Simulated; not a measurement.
# Simulated STM of Co(0001)-(2x1)-As, fcc site

What would an STM show on Co(0001)-(2x1)-As, fcc site at several biases?

Calculated with an electronic-structure code; plane-wave DFT, LDA, built-in PAW, in the first sound run; inputs show where later runs differ.

## Step 1: Set-up

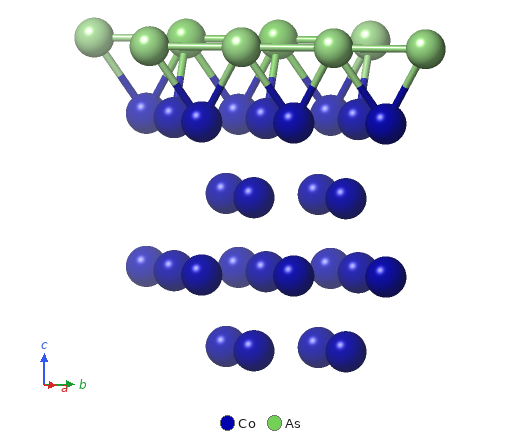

The cell as given, from the side, with the c axis up (cobalt blue, arsenic green). 1×2×1 cells are drawn. Some periodic images of atoms are drawn too.

The cell holds 9 atoms: 8 Co and 1 As. Its edges and angles: a = 5.020 Å, b = 2.510 Å, c = 25.142 Å, α = 90.0°, β = 90.0°, γ = 60.0°. Vacuum lies along c.

## Step 2: Relaxation

The structure is relaxed first, because levels and dipoles at a surface follow the positions of the outer atoms.

input.yaml reads:

```yaml
crystal:
  lattice:
    - [5.02, 0.0, 0.0]
    - [1.255, 2.1737237635, 0.0]
    - [0.0, 0.0, 25.1421596211]
  atoms:
    - { symbol: Co, position: [0.33333333, 0.66666667, 0.3380775609], spin: 1.7 }
    - { symbol: Co, position: [0.83333333, 0.66666667, 0.3380775609], spin: 1.7 }
    - { symbol: Co, position: [0.0, 0.0, 0.4190415684], spin: 1.7 }
    - { symbol: Co, position: [0.5, 0.0, 0.4190415684], spin: 1.7 }
    - { symbol: Co, position: [0.33333333, 0.66666667, 0.5000055759], spin: 1.7 }
    - { symbol: Co, position: [0.83333333, 0.66666667, 0.5000055759], spin: 1.7 }
    - { symbol: Co, position: [0.0, 0.0, 0.5809695834], spin: 1.7 }
    - { symbol: Co, position: [0.5, 0.0, 0.5809695834], spin: 1.7 }
    - { symbol: As, position: [0.1666666667, 0.3333333333, 0.6619224391] }
magnetization:
  spin_polarized: true
kpoints:
  mp_grid: { grid: [7, 13, 1] }
hamiltonian:
  xc: lda
scf:
  occupations: { method: fermi_dirac, width: 0.1 }
  convergence: { dr2_threshold: 1.0e-08 }
efield:
  axis: 3
  dipole_correction: true
  ramp_position: 0.97
  ramp_width: 0.06
relax:
  f_tol: 0.015
  max_steps: 90
  constraints: [{ sites: [0, 1, 2, 3] }]
output:
  write_potential: true
  write_density: true
  volumetric_format: npy
```

Command:

```console
$ dft run input.yaml --threads 4 --pin off --max-ram 12288MiB --backend cpu --events-out ev --progress --plain --runs-dir out
```

Numbers of over 12 decimals in the logs are rounded to 6 here.

The log of the run:

```text
Warning: crystal.symmetry: narrowed to the stabiliser of the k-point mesh — unitary ops 2 → 1; excluded 1 operation that carries a point of the 7×13×1 mesh (shift [0, 0, 0]) off the mesh (the run samples exactly the mesh kpoints.mp_grid names, as under crystal.symmetry.detect: false, and its converged state has the mesh's symmetry, not the crystal's; ε∞, the Born charges and the force constants of a linear response (`dielectric:` by the response, `phonons.method: dfpt`) are averaged over those of the crystal's operations that the state keeps within a tolerance, where `mesh_tensors`, `unaveraged_element` or `gamma_mean_max_change_ev_ang2` stands beside them; [rest of the remark cut]
Engine: dft, aarch64-unknown-linux-gnu
Pseudopotentials: kind: paw
Pseudopotential: Co, paw, valence charge 17, recommended cutoff 420 eV (normal), Co.paw
Pseudopotential: As, paw, valence charge 15, recommended cutoff 420 eV (normal), As.paw
Functional definition: SPW92
  exchange = slater_x
  correlation = pw_c
Crystal: 9 atoms, lattice volume = 274.354 Å³
Basis set: ecut = 420 eV, 5391 PW (Γ)
Bands: 99, of which v1, the nominal top of the filled ones, is band 76 counted from 1 (75 counted from 0)
Symmetry: 1 space group operations
k-points: 46 of 91 (time reversal used)
Non-local potential: Co, projectors of the file, l = 0: 3, l = 1: 2, l = 2: 3, l = 3: 1
Non-local potential: As, projectors of the file, l = 0: 2, l = 1: 2, l = 2: 3, l = 3: 1
PAW form: soft (Blöchl's): semilocal exchange-correlation on the pseudo side does not see the compensation charge
PAW frozen core: Co, regenerated for the run's functional, and the local potential with it (the file was generated under x = pbe(κ = 0.804, μ = 0.219515), c = pbe(β = 0.066725))
PAW frozen core: As, regenerated for the run's functional, and the local potential with it (the file was generated under x = pbe(κ = 0.804, μ = 0.219515), c = pbe(β = 0.066725))
PAW one-centre angular grid: Co, 590 points (default); XC on 64 Gauss nodes
PAW one-centre angular grid: As, 590 points (default); XC on 64 Gauss nodes
Initial density: superposition of atomic densities (neutral atoms: chi_scale 0, normalization atom)
Starting moments: Σ|m| = 13.6 μB on 8 of 9 sites
Initial wavefunctions: pseudopotential atomic-orbital guess
Functional: x = slater, c = lda
SCF iter   1: F=—  HF=-45269.408407 eV  |F-HF|=—  |Δ(HF+E_count)|=         —  Δρ=4.53e-2 (↑1.78e-2 ↓4.53e-2)  dr2=2.56e1  dr2_m=7.18e-1  M=12.905 μB ∫|m|=13.458 μB  β_m=1.00  ethr=3.10e-3  p=0.000 e·Å  D=1.13e-6 V/Å  ΔV_dip=-0.00 eV  dr2_dipole=3.67e0  V_vac-E_F(+/−)=7.55/7.55 eV  ⟨swp⟩=10.1  Hψ=46068  notcnv=0  defer=385
Mixer restart at iter 1: flushing history
efield: sawtooth ramp at fractional position 0.9700 (set: `efield.ramp_position`, or a place that a band, a saddle search or an elastic batch's reference lends), width 0.0600; the density the first Hamiltonian is built on has a dipole p = 0.000 e·Å; the dipole correction subtracts the counter field D = 1.13e-6 V/Å, which shifts the + side's vacuum level by -0.00 eV against the − side's; the planar-averaged density in the ramp window peaks in size at 1.6e-5 e/Å³
preconditioner: auto → LDOS  [metal: Δε(μ)=0.002 eV  Ē_g=7.232 eV  σ=0.100 eV  W_gap=0.00  n_scr=52 (ndim 8)  ℏωp=19.7 eV  f_vac=0.556  D(μ)=9.86/eV (n_scr^D=60)]
spin=Collinear: LDOS preconditioning applied to the charge; magnetization (m = ρ↑ − ρ↓) channel mixes plain (no charge-response kernel on spin).
SCF iter   2: F=—  HF=-45266.816537 eV  |F-HF|=—  |Δ(HF+E_count)|=    2.59e0  Δρ=1.29e-2 (↑1.29e-2 ↓6.00e-3)  dr2=3.11e0  dr2_m=9.39e-2  M=12.909 μB ∫|m|=13.813 μB  β_m=0.32  ethr=3.10e-3  p=0.037 e·Å  D=2.47e-2 V/Å  ΔV_dip=-0.62 eV  dr2_dipole=6.62e-1  V_vac-E_F(+/−)=6.11/6.73 eV  ⟨swp⟩=2.7  Hψ=15699  notcnv=0  defer=650
density mixer auto → msr1: a metal under ldos (density of states about μ 2.92 of a free-electron gas's, 52 screened modes)
SCF iter   3: F=—  HF=-45269.760512 eV  |F-HF|=—  |Δ(HF+E_count)|=    2.94e0  Δρ=4.40e-3 (↑4.40e-3 ↓3.46e-3)  dr2=2.59e-1  dr2_m=1.76e-2  M=12.921 μB ∫|m|=13.839 μB  β_m=0.40  ethr=2.06e-3  p=0.053 e·Å  D=3.47e-2 V/Å  ΔV_dip=-0.87 eV  dr2_dipole=2.25e-2  V_vac-E_F(+/−)=5.35/6.22 eV  ⟨swp⟩=2.8  Hψ=13235  notcnv=0  defer=690
SCF iter   4: F=—  HF=-45271.751347 eV  |F-HF|=—  |Δ(HF+E_count)|=         —  Δρ=5.17e-3 (↑4.89e-3 ↓5.17e-3)  dr2=2.21e-1  dr2_m=5.40e-2  M=12.919 μB ∫|m|=13.885 μB  β_m=0.40  ethr=1.72e-4  p=0.056 e·Å  D=3.72e-2 V/Å  ΔV_dip=-0.94 eV  dr2_dipole=1.01e-1  V_vac-E_F(+/−)=4.83/5.76 eV  ⟨swp⟩=3.1  Hψ=18540  notcnv=0  defer=706
SCF iter   5: F=—  HF=-45272.136491 eV  |F-HF|=—  |Δ(HF+E_count)|=   3.85e-1  Δρ=3.75e-3 (↑3.40e-3 ↓3.75e-3)  dr2=8.98e-2  dr2_m=2.49e-2  M=12.819 μB ∫|m|=13.777 μB  β_m=0.70  ethr=1.46e-4  p=0.050 e·Å  D=3.32e-2 V/Å  ΔV_dip=-0.83 eV  dr2_dipole=3.95e-2  V_vac-E_F(+/−)=4.82/5.66 eV  ⟨swp⟩=1.6  Hψ=10121  notcnv=0  defer=690
SCF iter   6: F=—  HF=-45272.525495 eV  |F-HF|=—  |Δ(HF+E_count)|=   3.89e-1  Δρ=1.77e-3 (↑1.77e-3 ↓1.21e-3)  dr2=3.32e-3  dr2_m=4.74e-3  M=12.607 μB ∫|m|=13.568 μB  β_m=0.85  ethr=5.94e-5  p=0.037 e·Å  D=2.41e-2 V/Å  ΔV_dip=-0.61 eV  dr2_dipole=1.11e-5  V_vac-E_F(+/−)=4.79/5.40 eV  ⟨swp⟩=2.2  Hψ=16343  notcnv=0  defer=712
SCF iter   7: F=—  HF=-45272.534663 eV  |F-HF|=—  |Δ(HF+E_count)|=   9.17e-3  Δρ=1.26e-3 (↑1.14e-3 ↓1.26e-3)  dr2=1.13e-2  dr2_m=1.57e-4  M=12.583 μB ∫|m|=13.553 μB  β_m=0.85  ethr=2.20e-6  p=0.037 e·Å  D=2.46e-2 V/Å  ΔV_dip=-0.62 eV  dr2_dipole=2.69e-5  V_vac-E_F(+/−)=4.77/5.38 eV  ⟨swp⟩=3.0  Hψ=19838  notcnv=0  defer=710
SCF iter   8: F=—  HF=-45272.533337 eV  |F-HF|=—  |Δ(HF+E_count)|=   1.33e-3  Δρ=4.69e-4 (↑4.69e-4 ↓4.63e-4)  dr2=1.49e-3  dr2_m=4.34e-5  M=12.559 μB ∫|m|=13.535 μB  β_m=0.67  ethr=2.20e-6  p=0.034 e·Å  D=2.27e-2 V/Å  ΔV_dip=-0.57 eV  dr2_dipole=5.56e-6  V_vac-E_F(+/−)=4.77/5.34 eV  ⟨swp⟩=2.4  Hψ=17046  notcnv=0  defer=710
SCF iter   9: F=—  HF=-45272.532951 eV  |F-HF|=—  |Δ(HF+E_count)|=   3.86e-4  Δρ=1.63e-4 (↑1.63e-4 ↓1.01e-4)  dr2=1.47e-4  dr2_m=1.64e-5  M=12.562 μB ∫|m|=13.538 μB  β_m=0.57  ethr=9.85e-7  p=0.034 e·Å  D=2.26e-2 V/Å  ΔV_dip=-0.57 eV  dr2_dipole=3.96e-5  V_vac-E_F(+/−)=4.76/5.33 eV  ⟨swp⟩=2.6  Hψ=16240  notcnv=0  defer=710
[...]
density mixer auto → msr1: a metal under ldos (density of states about μ 2.89 of a free-electron gas's, 52 screened modes)
SCF iter   3: F=—  HF=-45272.987083 eV  |F-HF|=—  |Δ(HF+E_count)|=   5.37e-5  Δρ=1.18e-4 (↑8.49e-5 ↓1.18e-4)  dr2=3.95e-5  dr2_m=1.06e-5  M=11.824 μB ∫|m|=12.737 μB  β_m=0.62  ethr=1.34e-7  p=0.029 e·Å  D=1.94e-2 V/Å  ΔV_dip=-0.49 eV  dr2_dipole=1.67e-6  V_vac-E_F(+/−)=4.85/5.34 eV  ⟨swp⟩=2.0  Hψ=13849  notcnv=0  defer=731
SCF iter   4: F=—  HF=-45272.987097 eV  |F-HF|=—  |Δ(HF+E_count)|=   1.36e-5  Δρ=5.01e-5 (↑5.01e-5 ↓4.67e-5)  dr2=1.26e-5  dr2_m=3.37e-6  M=11.823 μB ∫|m|=12.736 μB  β_m=0.64  ethr=2.62e-8  p=0.029 e·Å  D=1.92e-2 V/Å  ΔV_dip=-0.48 eV  dr2_dipole=4.62e-7  V_vac-E_F(+/−)=4.86/5.34 eV  ⟨swp⟩=2.0  Hψ=16112  notcnv=0  defer=731
SCF iter   5: F=—  HF=-45272.987098 eV  |F-HF|=—  |Δ(HF+E_count)|=   1.37e-6  Δρ=3.94e-5 (↑3.94e-5 ↓2.78e-5)  dr2=3.68e-6  dr2_m=1.90e-6  M=11.823 μB ∫|m|=12.735 μB  β_m=0.67  ethr=8.33e-9  p=0.029 e·Å  D=1.92e-2 V/Å  ΔV_dip=-0.48 eV  dr2_dipole=1.23e-7  V_vac-E_F(+/−)=4.86/5.34 eV  ⟨swp⟩=2.9  Hψ=17600  notcnv=0  defer=731
SCF iter   6: F=—  HF=-45272.987099 eV  |F-HF|=—  |Δ(HF+E_count)|=   8.74e-7  Δρ=2.22e-5 (↑2.22e-5 ↓1.26e-5)  dr2=2.64e-6  dr2_m=2.64e-7  M=11.823 μB ∫|m|=12.736 μB  β_m=0.58  ethr=2.44e-9  p=0.029 e·Å  D=1.92e-2 V/Å  ΔV_dip=-0.48 eV  dr2_dipole=1.39e-9  V_vac-E_F(+/−)=4.86/5.34 eV  ⟨swp⟩=2.9  Hψ=18969  notcnv=0  defer=731
SCF iter   7: F=—  HF=-45272.987098 eV  |F-HF|=—  |Δ(HF+E_count)|=   7.04e-7  Δρ=5.57e-6 (↑5.57e-6 ↓3.27e-6)  dr2=1.51e-7  dr2_m=1.71e-8  M=11.823 μB ∫|m|=12.735 μB  β_m=0.62  ethr=1.75e-9  p=0.029 e·Å  D=1.92e-2 V/Å  ΔV_dip=-0.48 eV  dr2_dipole=1.14e-8  V_vac-E_F(+/−)=4.86/5.34 eV  ⟨swp⟩=2.0  Hψ=12889  notcnv=0  defer=731
SCF iter   8: F=—  HF=-45272.987098 eV  |F-HF|=—  |Δ(HF+E_count)|=   1.27e-8  Δρ=3.36e-6 (↑3.36e-6 ↓1.75e-6)  dr2=3.05e-8  dr2_m=7.88e-9  M=11.823 μB ∫|m|=12.735 μB  β_m=0.58  ethr=1.00e-10  p=0.029 e·Å  D=1.92e-2 V/Å  ΔV_dip=-0.48 eV  dr2_dipole=1.76e-10  V_vac-E_F(+/−)=4.86/5.34 eV  ⟨swp⟩=3.1  Hψ=18751  notcnv=0  defer=731
SCF iter   9: F=—  HF=-45272.987098 eV  |F-HF|=—  |Δ(HF+E_count)|=   4.34e-9  Δρ=9.10e-7 (↑6.98e-7 ↓9.10e-7)  dr2=1.02e-8  dr2_m=8.49e-10  M=11.823 μB ∫|m|=12.735 μB  β_m=0.55  ethr=2.02e-11  p=0.029 e·Å  D=1.92e-2 V/Å  ΔV_dip=-0.48 eV  dr2_dipole=2.31e-9  V_vac-E_F(+/−)=4.86/5.34 eV  ⟨swp⟩=2.5  Hψ=16926  notcnv=0  defer=731
SCF iter  10: F=—  HF=-45272.987098 eV  |F-HF|=—  |Δ(HF+E_count)|=   1.72e-9  Δρ=7.20e-7 (↑7.20e-7 ↓3.96e-7)  dr2=9.01e-10  dr2_m=5.51e-10  M=11.823 μB ∫|m|=12.735 μB  β_m=0.65  ethr=6.77e-12  p=0.029 e·Å  D=1.92e-2 V/Å  ΔV_dip=-0.48 eV  dr2_dipole=2.36e-11  V_vac-E_F(+/−)=4.86/5.34 eV  ⟨swp⟩=2.3  Hψ=14177  notcnv=0  defer=731
SCF iter  11: F=-45272.987098 eV  HF=-45272.987098 eV  |F-HF|=3.59e-9  |Δ(HF+E_count)|=   1.09e-9  Δρ=8.79e-7 (↑3.89e-7 ↓8.79e-7)  dr2=4.27e-9  dr2_m=2.06e-10  M=11.823 μB ∫|m|=12.735 μB  ethr=1.00e-12  p=0.029 e·Å  D=1.92e-2 V/Å  ΔV_dip=-0.48 eV  dr2_dipole=1.48e-10  V_vac-E_F(+/−)=4.86/5.34 eV  ⟨swp⟩=5.7  Hψ=54684  notcnv=0
SCF 5 converged in 11 iterations: F = -45272.987098 eV  dr2 = 4.27e-9
relax step   5: F+E_penalty+E_count = -45272.98709839 eV  Δ(F+E_penalty+E_count) = -7.375e-4 eV  max|allowed force component| = 7.225e-3 eV/Å  Δτ_max = 0.0118 Å  (11 SCF iters, accepted)
NSCF: frozen V_eff on 46 k-points
the band table was solved once a step of the walk had ended and its energy, with any forces and stress, was formed, with the checks that follow a solve (46553 applications of the Hamiltonian). They found nothing against the state; the energy, forces and stress were not computed again (output.eigenvalues in the input reference)
WARN: The output density's exchange-correlation potential varies sharply where the density is thin. Do not read a vacuum level from v_tot or v_xc, or from such a field of the output density. On a cell that repeats whose density bears no net charge and no dipole along the vacuum's axis use v_es (v_loc + v_h of the components); under efield.dipole_correction with no amplitude use v_es + v_field, which holds any externa [...]
SCF converged after 11 iterations
Magnetization: 11.8228 μB (81.4114 up, 69.5886 down)
Absolute magnetization: 12.7388 μB (∫|ρ↑−ρ↓|, with the PAW one-centre terms)
Spin contamination: 0.1943 ħ² per cell (⟨S²⟩ above its minimum at these occupations)
Per-site moments (μB) at R_I (Å): [(1.762183, 1.030734), (1.759612, 1.030734), (1.639263, 0.982989), (1.645202, 0.983166), (1.578823, 0.984112), (1.496776, 0.982989), (1.061123, 0.967366), (1.251716, 0.948849), (-0.030682, 0.948849)]
Free energy (F): -45272.987098 eV
Harris-Foulkes:  -45272.987098 eV  (|F-HF|=3.59e-9)
Internal energy: -45272.661326 eV  (E = F + TS)
E sigma→0 (E₀):  -45272.824212 eV
Entropy (-TS):   -0.325772 eV (-36.197 meV/atom)
Fermi energy:    3.499272 eV
Dipole field:    D = 0.019205 V/Å  (p = 0.029118 e·Å, saw-weighted, corrected)
Work function:   Φ+ = 4.8574 eV   Φ− = 5.3402 eV
Levels:          The Fermi level and band energies are counted from a zero that moves with the ramp; work functions are not
--- Per-component energies (eV) ---
  E_band       = -4314.897868
  E_kinetic    = 3735.812232
  E_local      = -363044.243256  (includes V_loc(G=0)·N_el)
  E_nonlocal   = 3016.341938
  E_hartree    = 178690.005924
  E_xc         = -1336.890154
  E_vxc        = -1712.546472  (∫ρ·V_xc dr)
  E_paw        = -13376.794247  (= ΣΔE_a)
  E_vpaw       = -3692.145893  (= ΣTr[D̂ρ^β])
  E_aug_tail   = 0.000237  (compensation charges beyond the density's cutoff)
  E_efield     = 0.000280  (sawtooth field / dipole correction)
  E_vefield    = 1.869095  (∫n·V_field dr)
  E_ewald      = 147037.684487
  E_core_change = 5.421235  (= ΣΔE_core)
  E_smearing   = -0.325772  (= −TS)
  E_closure    = -0.000000  (closes the sum)
  Σ components = -45272.987098   (vs F -45272.987098, Δ=0.00e0)
--- Forces (eV/Å), atoms counted from 1 ---
  atom   1  Co     0.00483937    -0.00334085     0.92618757
  atom   2  Co    -0.00325014     0.00134876     0.92539524
  atom   3  Co     0.05452528    -0.03136656    -0.96195348
  atom   4  Co    -0.05518329     0.03274938    -0.88926466
  atom   5  Co     0.00598286    -0.00342765     0.00389637
  atom   6  Co    -0.00111405     0.00059290    -0.00693881
  atom   7  Co    -0.00317846     0.00190896     0.00007298
  atom   8  Co    -0.00722543     0.00420018    -0.00179186
  atom   9  As     0.00461464    -0.00267232     0.00403825
  max |Σ_I F_I| component: 3.58e-4 eV/Å
--- Band table (eV; the first three rows and the last of 92) ---
  k-point 0 ↑: bands = [... 72 lower, 2.5348, 2.6264, 2.6454, 2.8242, 2.8462, 2.8541, 2.9144, 3.0089, ... 19 higher]
  k-point 1 ↑: bands = [... 72 lower, 2.3608, 2.5039, 2.5900, 2.6483, 2.7169, 2.8430, 2.8651, 2.9517, ... 19 higher]
  k-point 2 ↑: bands = [... 72 lower, 2.1504, 2.2769, 2.4256, 2.6234, 2.6815, 2.7714, 2.8555, 2.9098, ... 19 higher]
  k-point 45 ↓: bands = [... 72 lower, 3.5814, 3.6013, 3.8174, 3.8491, 3.9647, 4.0017, 4.1405, 4.2302, ... 19 higher]
--- Relaxed structure (5 steps of the walk, 5 accepted, 0 SCFs on fresh bases) ---
  F+E_penalty+E_count = -45272.98709839 eV   max|allowed force component| = 7.225e-3 eV/Å
  atoms:
    - { symbol: Co, position: [0.333333, 0.666667, 0.3380775609] }
    - { symbol: Co, position: [0.833333, 0.666667, 0.3380775609] }
    - { symbol: Co, position: [0.0, 0.0, 0.419042] }
    - { symbol: Co, position: [0.500000, 0.0, 0.419042] }
    - { symbol: Co, position: [0.334050, 0.666198, 0.496218] }
    - { symbol: Co, position: [0.833388, 0.666773, 0.494297] }
    - { symbol: Co, position: [-0.010911, 0.011022, 0.570391] }
    - { symbol: Co, position: [0.503768, -0.00356894, 0.571396] }
    - { symbol: As, position: [0.171535, 0.328491, 0.642600] }
```

Run time: 12 min. Hardware: 4 threads of Arm Neoverse V1, shared host; peak memory 2.1 GiB.

Relaxation path:

```tsv
step	energy less that of the first step (eV)	largest force component (eV/Å)
1	0.0000	1.5714
2	-0.2790	1.0051
3	-0.4247	0.1951
4	-0.4533	0.0796
5	-0.4540	0.0072
```

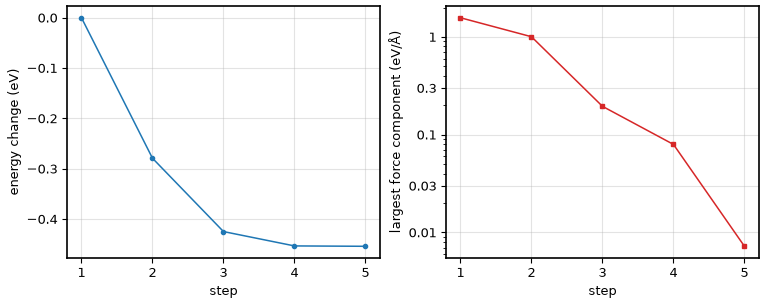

Energy and largest force along the relaxation.

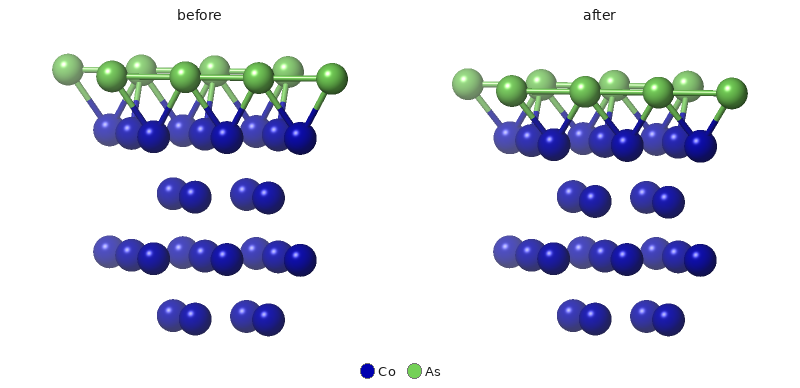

Before and after, at one scale.

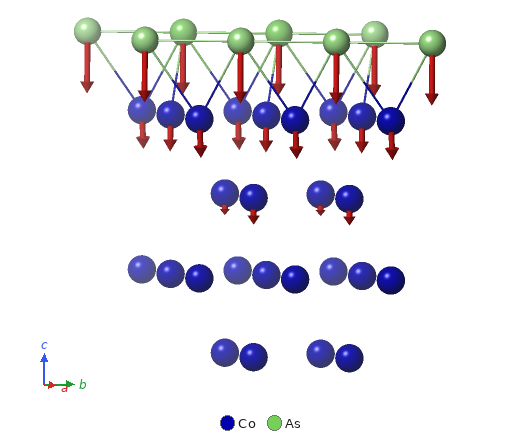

Displacements in the relaxation, exaggerated; the longest in the cell stands for 0.49 Å. 1×2×1 cells are drawn. Some periodic images of atoms are drawn too.

The atoms that moved most (Å):

```tsv
atom	dx	dy	dz	length
As9	0.018	-0.011	-0.486	0.486
Co7	-0.041	0.024	-0.266	0.270
Co8	0.014	-0.008	-0.241	0.241
Co6	0.000	0.000	-0.144	0.144
Co5	0.003	-0.001	-0.095	0.095
```

The relaxed structure:

```cif
data_structure
_symmetry_space_group_name_H-M 'P 1'
_symmetry_Int_Tables_number 1
_cell_length_a 5.0200
_cell_length_b 2.5100
_cell_length_c 25.1422
_cell_angle_alpha 90.000
_cell_angle_beta 90.000
_cell_angle_gamma 60.000
_cell_volume 274.35
loop_
_atom_site_label
_atom_site_type_symbol
_atom_site_fract_x
_atom_site_fract_y
_atom_site_fract_z
_atom_site_occupancy
Co1 Co 0.33333 0.66667 0.33808 1
Co2 Co 0.83333 0.66667 0.33808 1
Co3 Co 0.00000 0.00000 0.41904 1
Co4 Co 0.50000 0.00000 0.41904 1
Co5 Co 0.33405 0.66620 0.49622 1
Co6 Co 0.83339 0.66677 0.49430 1
Co7 Co 0.98909 0.01102 0.57039 1
Co8 Co 0.50377 0.99643 0.57140 1
As9 As 0.17154 0.32849 0.64260 1
```

This step gave:

| Quantity | Value |
| --- | --- |
| energy at zero smearing | -45272.8242 eV |
| total moment | 11.82 μB |
| work function, upper face | 4.857 eV |
| work function, lower face | 5.340 eV |
| dipole along the normal | 0.02912 e·Å |
| step between the vacuum levels | -0.4828 eV |

Site moment by atom:

```tsv
atom	site moment (μB)
Co1	1.76
Co2	1.76
Co3	1.64
Co4	1.65
Co5	1.58
Co6	1.50
Co7	1.06
Co8	1.25
As9	-0.03
```

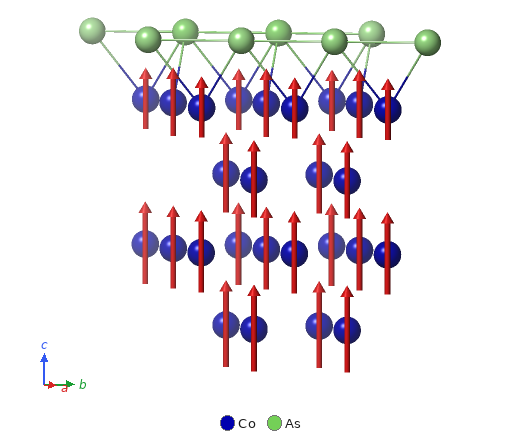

Site moment as arrows, the longest 1.76 μB. Up and down stand for the sign. Arrows give size and sign along the axis of quantisation, drawn up and down the page. 1×2×1 cells are drawn. Some periodic images of atoms are drawn too.

The relaxation took 5 steps and lowered the energy by 0.45 eV; the largest force on the free atoms ends at 0.0072 eV/Å.

The work function of the upper face is 4.86 eV.

[end of part 1 of 3]

[Logs are printed without paths, hosts, clocks, repeated set-up lines and the standing remarks that a program may print on its own settings, such as how far it seeks lower states.]

[Hosts, paths, dates, database ids (printed as entryN), source tags and the programs' standing remarks are cut or masked in the printed files.]
